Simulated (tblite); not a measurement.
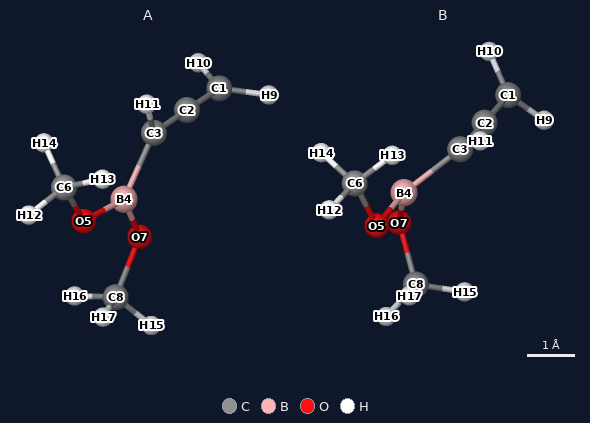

Two geometries of C₅H₉BO₂, drawn at one scale. One is the start of a relaxation, the other its converged end. A ball-and-stick model, seen from a free direction.

Theory: tblite, GFN2-xTB geometry optimisation, gas phase. 

Question: Which of the two is the end point?

Answer: Structure A is the relaxed one. Over 123 geometry steps the energy falls by 1.487 eV. The atom that moves furthest after the best rigid fit is H11 (1.17 Å). Largest moves by element: H 1.17 Å, O 0.90 Å, C 0.46 Å, B 0.36 Å. Among the contacts that change: B4–O7 1.460 → 1.352 Å, B4–O5 1.453 → 1.367 Å, C8–H17 1.126 → 1.091 Å, C8–H16 1.117 → 1.093 Å. Among the angles between lasting bonds that change: B4–O7–C8 105.2° → 122.9°, B4–O5–C6 109.1° → 124.5°, H9–C1–H10 127.8° → 116.5°. Groups turn about B4–O7 by about 60°, O7–C8 by about 50°, B4–O5 by about 45°.

The GFN2-xTB geometry optimisation behind this (17 atoms in its input) took 1.2 s (wall time) on one thread of Arm Neoverse N1, with a peak memory of 0.18 GiB. The host was shared with other jobs.
